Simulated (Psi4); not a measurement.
# [Te2]− at UOMP2/def2-SVP (fitted SCF, core potential)

Aim: the vertical doublet–quartet gap of [Te2]− at UOMP2/def2-SVP (fitted SCF, core potential), from 2 runs. 

Program for the calculation: Psi4 1.11.

1 further run of the same task is left out (it didn't finish).

## 1. The molecule

[Te2]−: 2 atoms, total charge -1, spin state doublet. The shape comes from GFN2-xTB, which is rough for such elements, and wasn't checked as a minimum.

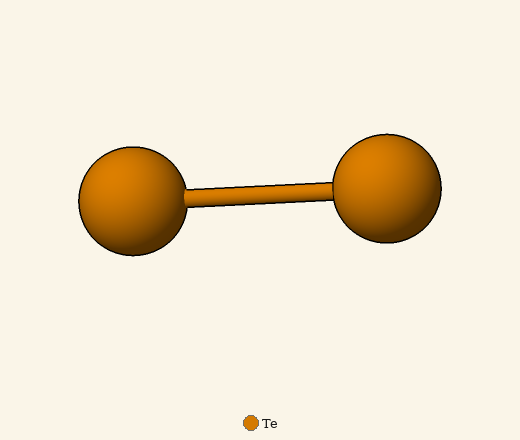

Viewed from a chosen angle; tellurium orange.

## 2. The energy at UOMP2/def2-SVP (fitted SCF, core potential)

The input, te2.inp:

```
memory 1.6 GB

molecule {
  -1 2
  Te     1.004330     0.341480     0.859060
  Te    -1.004330    -0.341480    -0.859060
  units angstrom
}

set {
  basis     def2-SVP
  reference uhf
  scf_type  disk_df
  mp2_type  conv
}

e_tot = energy("omp2")
```

Command:

```console
$ psi4 -n 1 te2.inp te2.out
```

te2.out, cut to the lines that bear on the results:

```text
[...]
    !!!  WARNING: ECP capability is in beta. Please check occupations closely.  !!!
[...]
  Running in d2h symmetry.
[...]
  Nuclear repulsion =  111.649185436674173
[...]
  Multiplicity = 2
[...]
  Nalpha       = 25
  Nbeta        = 24
[...]
    Number of basis functions: 52
[...]
   @DF-UHF iter   1:  -533.89060820904433   -5.17366e+00   2.26489e-02 ADIIS/DIIS
[...]
   @DF-UHF iter  11:  -534.06848606757308   -7.95808e-13   6.13164e-09 DIIS
[...]
   @S^2 Observed:                7.653287726E-01
[...]
    Orbital Energies [Eh]
    ---------------------
    Alpha Occupied:
       1Ag    -6.909608     1B3u   -6.909578     2Ag    -4.880296
       2B3u   -4.880008     1B2u   -4.879735     1B1g   -4.879690
       1B1u   -4.867790     1B2g   -4.867746     3Ag    -1.741783
       2B2u   -1.738932     2B1g   -1.736494     3B3u   -1.735876
       2B1u   -1.729202     2B2g   -1.726777     1B3g   -1.724921
       1Au    -1.724701     4Ag    -1.723061     4B3u   -1.721797
       5Ag    -0.630748     5B3u   -0.517741     3B2u   -0.189780
       6Ag    -0.185853     3B1u   -0.162606     3B1g   -0.115572
       3B2g   -0.084842
    Alpha Virtual:
[...]
  @DF-UHF Final Energy:  -534.06848606757308
   => Energetics <=
    Nuclear Repulsion Energy =            111.6491854366741734
    One-Electron Energy =               -1167.2913889426945389
    Two-Electron Energy =                 521.5737174384473747
    Total Energy =                       -534.0684860675730761
  UHF NO Occupations:
  HONO-2 :    5B3u 1.9986721
  HONO-1 :    3B2u 1.9947903
[...]
 Multipole Moments:
 ------------------------------------------------------------------------------------
     Multipole            Electronic (a.u.)      Nuclear  (a.u.)        Total (a.u.)
 ------------------------------------------------------------------------------------
 L = 1.  Multiply by 2.5417464519 to convert [e a0] to [Debye]
 Dipole X            :          0.0000000            0.0000000            0.0000000
 Dipole Y            :          0.0000000            0.0000000            0.0000000
 Dipole Z            :          0.0000000            0.0000000            0.0000000
 Magnitude           :                                                    0.0000000
[...]
	SCS-MP2 Total Energy (a.u.)        :  -534.30291194838571
	SOS-MP2 Total Energy (a.u.)        :  -534.29420445084065
[...]
	MP2 Total Energy (a.u.)            :  -534.32413926051140
[...]
	SCS-OMP2 Total Energy (a.u.)       :  -534.30582872416198
	SOS-OMP2 Total Energy (a.u.)       :  -534.27881072960326
[...]
	OMP2 Total Energy (a.u.)           :  -534.32413926054869
[...]
```

Run time: 4.8 s. Hardware: 1 thread of Intel Xeon 6975P-C (Granite Rapids), shared host; peak memory 0.19 GiB.

## 3. The quartet at the same level

The input, te2.xyz:

```xyz
2
Te2
Te     1.004330     0.341480     0.859060
Te    -1.004330    -0.341480    -0.859060
```

The input, calc.py:

```python
import psi4

psi4.set_memory('1600 MB')
psi4.set_num_threads(1)
psi4.core.set_output_file('output.dat', False)

with open('te2.xyz') as f:
    atoms = ''.join(f.readlines()[2:])
geom = psi4.geometry('-1 4\n' + atoms + '')

psi4.set_options({
    'basis': 'def2-SVP',
    'reference': 'uhf',
    'scf_type': 'disk_df',
    'mp2_type': 'conv',
})

e_tot, wfn = psi4.energy("omp2", return_wfn=True)
print(f'total energy {e_tot:.8f} hartree = {e_tot * 27.211386:.5f} eV')
```

Command:

```console
$ python calc.py
```

output.dat, cut to the lines that bear on the results:

```text
[...]
    !!!  WARNING: ECP capability is in beta. Please check occupations closely.  !!!
[...]
  Running in d2h symmetry.
[...]
  Nuclear repulsion =  111.649185436674173
[...]
  Multiplicity = 4
[...]
  Nalpha       = 26
  Nbeta        = 23
[...]
    Number of basis functions: 52
[...]
   @DF-UHF iter   1:  -533.83255338185631   -5.11560e+00   2.24085e-02 ADIIS/DIIS
[...]
   @DF-UHF iter  11:  -534.01008557684020   -4.54747e-13   4.05624e-09 DIIS
[...]
   @S^2 Observed:                3.783520501E+00
[...]
  @DF-UHF Final Energy:  -534.01008557684020
   => Energetics <=
    Nuclear Repulsion Energy =            111.6491854366741734
    One-Electron Energy =               -1167.2816210544779096
    Two-Electron Energy =                 521.6223500409636245
    Total Energy =                       -534.0100855768401971
  UHF NO Occupations:
  HONO-2 :    6B3u 1.0000000
  HONO-1 :    3B2g 1.0000000
[...]
 Multipole Moments:
 ------------------------------------------------------------------------------------
     Multipole            Electronic (a.u.)      Nuclear  (a.u.)        Total (a.u.)
 ------------------------------------------------------------------------------------
 L = 1.  Multiply by 2.5417464519 to convert [e a0] to [Debye]
 Dipole X            :          0.0000000            0.0000000            0.0000000
 Dipole Y            :          0.0000000            0.0000000            0.0000000
 Dipole Z            :          0.0000000            0.0000000            0.0000000
 Magnitude           :                                                    0.0000000
[...]
	SCS-MP2 Total Energy (a.u.)        :  -534.23753286849796
	SOS-MP2 Total Energy (a.u.)        :  -534.22508948363816
[...]
	MP2 Total Energy (a.u.)            :  -534.26707428808845
[...]
	SCS-OMP2 Total Energy (a.u.)       :  -534.24041282511530
	SOS-OMP2 Total Energy (a.u.)       :  -534.21000655797263
[...]
	OMP2 Total Energy (a.u.)           :  -534.26707428808959
[...]
```

The script printed:

```text
total energy -534.26707429 hartree = -14538.14759 eV
```

Run time: 4.2 s. Hardware: 1 thread of Intel Xeon 6975P-C (Granite Rapids), shared host; peak memory 0.2 GiB.

## 4. What came out

At UOMP2/def2-SVP (fitted SCF, core potential):

| quantity | value |
| --- | --- |
| doublet: total energy | -534.32414 Eh |
| doublet: HOMO energy (Hartree–Fock orbitals) (highest over α and β) | -2.01 eV |
| doublet: LUMO energy (Hartree–Fock orbitals) (lowest over α and β) | 4.41 eV |
| doublet: correlation energy | -255.7 mEh |
| doublet: ⟨S²⟩ of the reference determinant | 0.765 |
| quartet: total energy | -534.26707 Eh |
| quartet: HOMO energy (Hartree–Fock orbitals) (highest over α and β) | -0.47 eV |
| quartet: LUMO energy (Hartree–Fock orbitals) (lowest over α and β) | 4.67 eV |
| quartet: correlation energy | -257.0 mEh |
| quartet: ⟨S²⟩ of the reference determinant | 3.784 |
| vertical energy of the quartet above the doublet | 1.553 eV |

In words: At this shape the quartet lies 1.55 eV (150 kJ/mol) above the doublet.
